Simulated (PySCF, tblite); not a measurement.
# C₃H₅BCl₂Ge: geometry, infrared bands and NMR shifts

What infrared bands and NMR shifts should C₃H₅BCl₂Ge (`ClB(Cl)C=C=[CH][GeH3]`) show?

Computed with tblite 0.8.0 and PySCF 2.14.0, with density-fitted response routines of our own, on a single molecule in the gas phase. Atoms count from 0, in the outputs and in this text.

### Step 1. The starting structure

12 atoms, charge 0, multiplicity 1; geometry from: force field or distance geometry start.

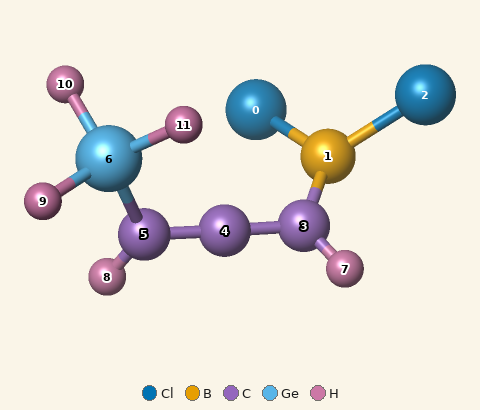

The starting geometry (chlorine blue, boron amber, carbon purple, germanium blue, hydrogen pink), atoms numbered.

### Step 2. Optimising the geometry with GFN2-xTB

Job settings and geometry (Å):

```
{"job": {"kind": "relax", "xc": "GFN2-xTB", "basis": "xTB"}, "charge": 0, "multiplicity": 1}
Cl     2.022200     2.133200    -0.805900
B      2.358700     0.605400     0.127300
Cl     3.341600     0.785800     1.713100
C      1.570800    -0.705300    -0.038200
C      0.368900    -0.584700    -0.509500
C     -0.838500    -0.438500    -0.989500
Ge    -2.162500    -0.008800     0.324600
H      1.892800    -1.689400     0.215400
H     -0.978100    -0.558400    -2.015300
H     -3.489000    -0.756300     0.025800
H     -2.405900     1.528000     0.160200
H     -1.680000    -0.311500     1.765900
```

Launch:

```
$ OMP_NUM_THREADS=1 python probes_run.py task.json out
```

The driver reads the jobs from task.json and runs them one after another.

Standard output:

```text
step      E/eV     max force
  0    -576.78010    2.377
  1    -576.93874    4.199
  2    -577.15279    1.112
  3    -577.21808    0.663
  4    -577.24156    0.483
  5    -577.28079    0.415
  6    -577.28984    0.344
  7    -577.30364    0.362
  8    -577.31182    0.392
  9    -577.31865    0.231
 10    -577.32175    0.141
 11    -577.32358    0.118
 12    -577.32490    0.103
 13    -577.32627    0.108
 14    -577.32801    0.129
 15    -577.33053    0.150
 16    -577.33403    0.208
 17    -577.33830    0.220
 18    -577.34230    0.175
 19    -577.34558    0.143
 20    -577.34874    0.166
 21    -577.35244    0.226
 22    -577.35706    0.213
 23    -577.36204    0.208
 24    -577.36656    0.194
 25    -577.37021    0.139
 26    -577.37331    0.153
 27    -577.37597    0.143
 28    -577.37769    0.099
 29    -577.37857    0.104
 30    -577.37978    0.091
 31    -577.38106    0.077
 32    -577.38261    0.080
 33    -577.38397    0.092
 34    -577.38516    0.086
 35    -577.38612    0.089
 36    -577.38736    0.102
 37    -577.38865    0.094
 38    -577.39010    0.110
 39    -577.39137    0.096
 40    -577.39243    0.086
 41    -577.39343    0.086
 42    -577.39462    0.092
 43    -577.39605    0.095
 44    -577.39752    0.113
 45    -577.39869    0.103
 46    -577.39955    0.071
 47    -577.40024    0.092
 48    -577.40105    0.087
 49    -577.40209    0.107
 50    -577.40312    0.098
 51    -577.40396    0.070
 52    -577.40469    0.055
 53    -577.40522    0.076
 54    -577.40571    0.087
 55    -577.40615    0.068
 56    -577.40641    0.028
 57    -577.40649    0.018
 58    -577.40652    0.017
 59    -577.40655    0.019
 60    -577.40659    0.018
 61    -577.40663    0.012
 62    -577.40664    0.009
```

The steps of the relaxation: (not every step is listed)

| step | energy from step 0 (eV) | largest force (eV/Å) |
| --- | --- | --- |
| 0 | 0.0000 | 2.3773 |
| 1 | -0.1586 | 4.1994 |
| 2 | -0.3727 | 1.1121 |
| 3 | -0.4380 | 0.6631 |
| 4 | -0.4615 | 0.4827 |
| 5 | -0.5007 | 0.4146 |
| 6 | -0.5097 | 0.3443 |
| 7 | -0.5235 | 0.3616 |
| 8 | -0.5317 | 0.3919 |
| 12 | -0.5448 | 0.1033 |
| 16 | -0.5539 | 0.2077 |
| 20 | -0.5686 | 0.1662 |
| 24 | -0.5865 | 0.1939 |
| 28 | -0.5976 | 0.0988 |
| 32 | -0.6025 | 0.0796 |
| 36 | -0.6073 | 0.1017 |
| 40 | -0.6123 | 0.0864 |
| 44 | -0.6174 | 0.1130 |
| 48 | -0.6210 | 0.0873 |
| 52 | -0.6246 | 0.0546 |
| 56 | -0.6263 | 0.0279 |
| 57 | -0.6264 | 0.0176 |
| 58 | -0.6264 | 0.0173 |
| 59 | -0.6265 | 0.0186 |
| 60 | -0.6265 | 0.0181 |
| 61 | -0.6265 | 0.0116 |
| 62 | -0.6265 | 0.0086 |

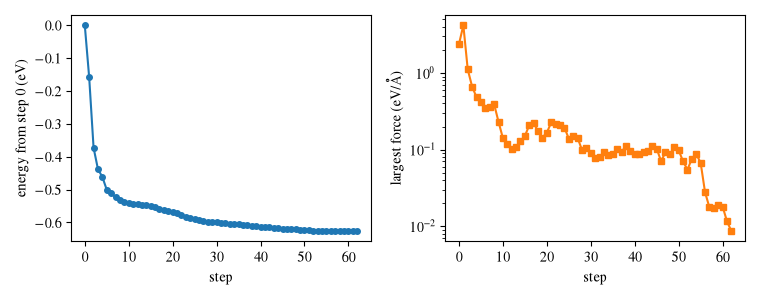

Energy and force, step by step.

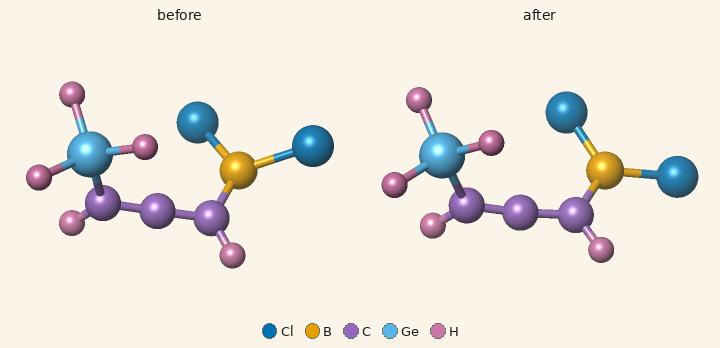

The geometry before (left) and after (right).

Distances of close pairs at the start and the end, largest changes first:

```csv
bond,before (Å),after (Å),change (Å)
B1–Cl2,1.874,1.725,-0.150
Cl0–B1,1.822,1.729,-0.092
Ge6–H10,1.565,1.494,-0.071
Ge6–H11,1.550,1.490,-0.059
Ge6–H9,1.552,1.497,-0.055
C5–Ge6,1.914,1.954,+0.039
C5–H8,1.042,1.081,+0.039
C4–C5,1.308,1.287,-0.020
```

The final coordinates are the input of the step that follows.

### Step 3. Infrared spectrum with GFN2-xTB

Job settings and geometry (Å):

```
{"job": {"kind": "ir", "xc": "GFN2-xTB", "basis": "xTB"}, "charge": 0, "multiplicity": 1}
Cl     1.852713     2.180674    -0.236083
B      2.456341     0.634424     0.249467
Cl     4.047103     0.538580     0.909163
C      1.585753    -0.623324     0.112256
C      0.389348    -0.592677    -0.429275
C     -0.803467    -0.466652    -0.896946
Ge    -2.318948     0.027812     0.232367
H      1.963116    -1.574530     0.467681
H     -1.008435    -0.595516    -1.950361
H     -3.495817    -0.815843    -0.147572
H     -2.670557     1.459270    -0.010061
H     -1.995950    -0.172904     1.673338
```

Standard output:

```text
mode    cm-1     km/mol
  1      31.4      0.41
  2      36.4      0.19
  3      58.9      0.06
  4     111.1      0.12
  5     139.8      0.29
  6     228.7      4.45
  7     255.2      0.92
  8     383.6     23.63
  9     400.1      2.86
 10     424.7      6.10
 11     498.7     43.01
 12     512.8     55.43
 13     558.3      8.05
 14     631.0     71.99
 15     647.6     80.51
 16     756.6    589.67
 17     765.4     56.30
 18     835.7    100.86
 19     847.2     44.38
 20     849.5    112.33
 21    1023.8     68.20
 22    1055.6    307.04
 23    1139.7     33.36
 24    1340.0    100.76
 25    1990.8     74.02
 26    2015.8    981.72
 27    2068.5    449.57
 28    2100.2    371.64
 29    3020.3      4.44
 30    3030.0     12.06
```

The strongest bands and the atoms that carry them (share of the mass-weighted mode):

```csv
cm⁻¹,km/mol,atoms
757,589.7,"H11 30 %, H9 29 %, H10 27 %"
836,100.9,"H11 47 %, H9 33 %, H10 14 %"
850,112.3,"H10 47 %, H9 28 %, H11 14 %"
1056,307.0,"H8 46 %, B1 28 %, C3 10 %"
1340,100.8,"C3 54 %, C5 30 %"
2016,981.7,"C4 67 %, C5 18 %, C3 12 %"
2068,449.6,"H10 55 %, H9 40 %"
2100,371.6,"H11 77 %, H10 15 %"
```

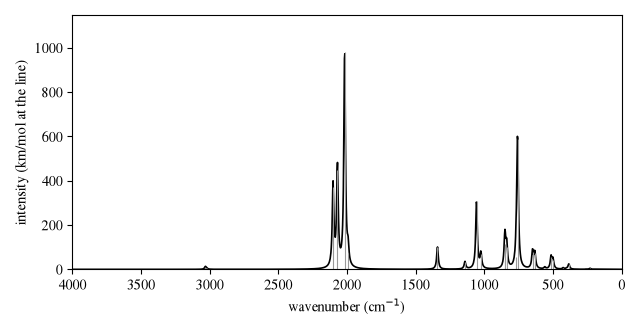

The infrared spectrum from these modes, unscaled. Lines are broadened to a width of 14 cm⁻¹ (Lorentzian).

### Step 4. Shielding tensors: PBE0/pcSseg-1

Settings changed since step 3:

```diff
@@ -1,2 +1,2 @@
-{"job": {"kind": "ir", "xc": "GFN2-xTB", "basis": "xTB"}, "charge": 0, "multiplicity": 1}
+{"job": {"kind": "nmr", "xc": "PBE0", "basis": "pcSseg-1"}, "charge": 0, "multiplicity": 1}
 Cl     1.852713     2.180674    -0.236083
```

With the program's defaults for keys left out, this is: GIAO PBE0/pcSseg-1 NMR shielding, non-relativistic, gas phase.

Standard output:

```text
coarse grid: 53128 points
cycle   1  E = -3138.5222976005  dE =  2.395e-01  |g| = 8.984e-01  |ddm| = 3.689e+00
cycle   2  E = -3138.5109130815  dE =  1.138e-02  |g| = 8.918e-01  |ddm| = 9.551e-01
cycle   3  E = -3138.5909457674  dE = -8.003e-02  |g| = 7.502e-02  |ddm| = 5.594e-01
cycle   4  E = -3138.5915234000  dE = -5.776e-04  |g| = 2.973e-02  |ddm| = 7.943e-02
cycle   5  E = -3138.5917520272  dE = -2.286e-04  |g| = 9.910e-03  |ddm| = 4.066e-02
cycle   6  E = -3138.5917774557  dE = -2.543e-05  |g| = 1.740e-03  |ddm| = 1.095e-02
cycle   7  E = -3138.5917780708  dE = -6.151e-07  |g| = 5.102e-04  |ddm| = 2.002e-03
final grid: 108224 points
cycle   8  E = -3138.5917579986  dE =  4.238e-08  |g| = 7.366e-04  |ddm| = 1.995e-03
cycle   9  E = -3138.5917578308  dE =  1.677e-07  |g| = 1.108e-03  |ddm| = 1.583e-03
cycle  10  E = -3138.5917581282  dE = -2.973e-07  |g| = 1.165e-04  |ddm| = 9.222e-04
cycle  11  E = -3138.5917581317  dE = -3.492e-09  |g| = 8.435e-06  |ddm| = 1.146e-04
cycle  12  E = -3138.5917581317  dE = -1.046e-11  |g| = 3.589e-06  |ddm| = 1.308e-05
converged SCF energy = -3138.5917581317

GIAO shielding tensors (ppm)
atom      isotropic    diamagn.    paramagn.     s11        s22        s33       span
  0 Cl     721.583    1148.766    -427.184    451.295    778.300    935.153    483.858
  1 B       46.112     190.897    -144.785     10.833     38.633     88.870     78.037
  2 Cl     694.423    1145.895    -451.472    445.790    743.180    894.299    448.508
  3 C       99.862     265.882    -166.020     27.575    118.723    153.287    125.712
  4 C      -41.211     260.885    -302.096    -96.144    -74.901     47.410    143.555
  5 C      114.155     266.914    -152.759     23.999    147.334    171.132    147.134
  6 Ge    1550.997    2755.075   -1204.078   1481.746   1507.035   1664.210    182.464
  7 H       26.331      30.730      -4.399     22.909     26.616     29.467      6.558
  8 H       26.617      30.838      -4.222     23.056     27.209     29.585      6.529
  9 H       27.698      28.401      -0.703     21.003     22.365     39.726     18.723
 10 H       27.505      28.921      -1.416     20.570     23.120     38.825     18.255
 11 H       27.786      29.125      -1.339     21.360     23.493     38.504     17.144
```

Run time: 46 s. Hardware: 1 thread of Arm Neoverse V1, shared host; peak memory 0.86 GiB.

The references, computed at this level on geometries of the same kind, shield at (ppm): 1H TMS 31.72, 13C TMS 186.9, 11B BF3·OEt2 100.1, 73Ge GeMe4 1331, 35Cl HCl 950. Their shielding less the atom's gives the shift. The references are single molecules in the gas phase. Atoms listed in one row are averaged.

```
       atoms                                              environment  σ (ppm)  δ (ppm)
          C4                              central carbon of an allene    -41.2    228.1
          C3                terminal carbon of a cumulated C=C=C unit     99.9     87.1
          C5                terminal carbon of a cumulated C=C=C unit    114.2     72.8
          H7  hydrogen on a terminal carbon of a cumulated C=C=C unit    26.33     5.39
          H8  hydrogen on a terminal carbon of a cumulated C=C=C unit    26.62     5.10
H9, H10, H11                      hydrogen on a germanium bonded to C    27.66     4.05
    Cl0, Cl2                                     chlorine bonded to B      708      242
          B1                                  boron bonded to C, 2 Cl     46.1     54.0
         Ge6                               germanium bonded to C, 3 H     1551     -220
```

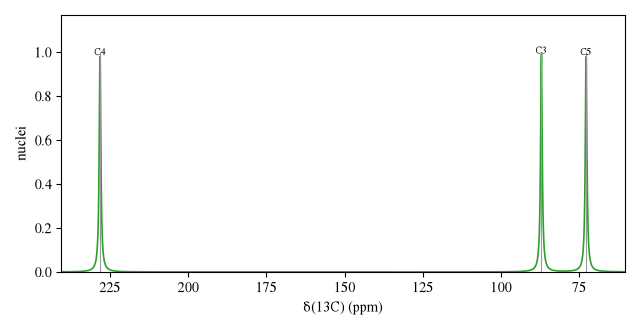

13C lines at the computed shifts, without couplings. Lines are broadened to a width of 0.62 ppm (Lorentzian).

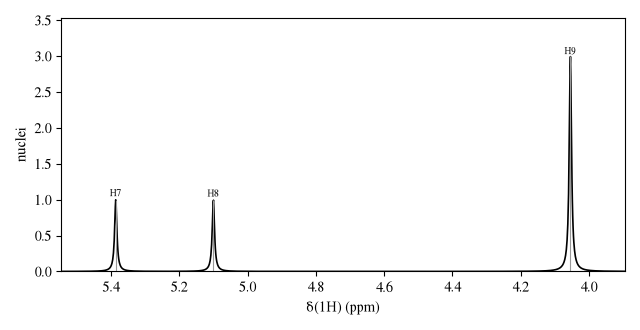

1H lines at the computed shifts, without couplings. Lines are broadened to a width of 0.01 ppm (Lorentzian).

The run also stored atomic charges by several schemes (e):

```
   atoms  Mulliken    IAO  Hirshfeld  ESP fit
Cl0, Cl2     -0.19  -0.05      -0.07    -0.12
      B1      0.51   0.13       0.15     0.21
      C3     -0.37  -0.37      -0.16    -0.18
      C4      0.06   0.13       0.04     0.05
      C5     -0.48  -0.45      -0.15    -0.38
     Ge6      0.33   0.53       0.33     0.37
```

Mulliken charges:

```
atom  value (e)
 Cl0      -0.19
  B1       0.51
 Cl2      -0.19
  C3      -0.37
  C4       0.06
  C5      -0.48
 Ge6       0.33
  H7       0.16
  H8       0.17
  H9      -0.01
 H10       0.00
 H11       0.00
```

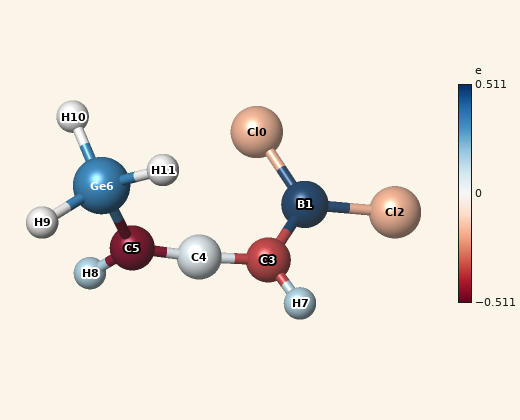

Mulliken charges, as colours on the atoms.

Mayer bond orders: Cl0–B1 1.15, B1–Cl2 1.12, B1–C3 1.03, C3–C4 1.89, C4–C5 1.95, C5–Ge6 0.84.

### Step 5. Summary of results

| quantity | value |
| --- | --- |
| strongest single infrared mode (GFN2-xTB) | 2016 cm⁻¹, 982 km/mol |
| zero-point energy (GFN2-xTB) | 39.7 kcal/mol |
| 13C shifts against TMS (PBE0/pcSseg-1) | 228.1, 87.1, 72.8 ppm |
| 1H shifts against TMS (PBE0/pcSseg-1, means over atoms taken as alike) | 5.39, 5.10, 4.05 ppm |
| 35Cl shifts against HCl (PBE0/pcSseg-1, means over atoms taken as alike) | 242 ppm |
| 11B shifts against BF3·OEt2 (PBE0/pcSseg-1) | 54.0 ppm |
| 73Ge shifts against GeMe4 (PBE0/pcSseg-1) | -220 ppm |

**Reading.** Over 62 steps the energy fell by 0.627 eV; of the close pairs, B1–Cl2 changed most, 1.874 to 1.725 Å. All 30 modes are real, so the xTB geometry is a minimum. The strongest single mode, at 2016 cm⁻¹, moves mainly C4. GFN2-xTB is a fitted tight-binding method: band positions and strengths are rough. Its intensities can rank the bands wrongly. C4 (central carbon of an allene) lies farthest downfield among carbon, at 228.1 ppm; the central sp carbon of an allene is among the most deshielded carbons of hydrocarbons. At PBE0/pcSseg-1: The widest tensor belongs to Cl0, Cl2: span 466 ppm, with a paramagnetic part of -439 ppm. Spin-orbit coupling is left out, which matters for shieldings and couplings at and beside the heavy atoms.
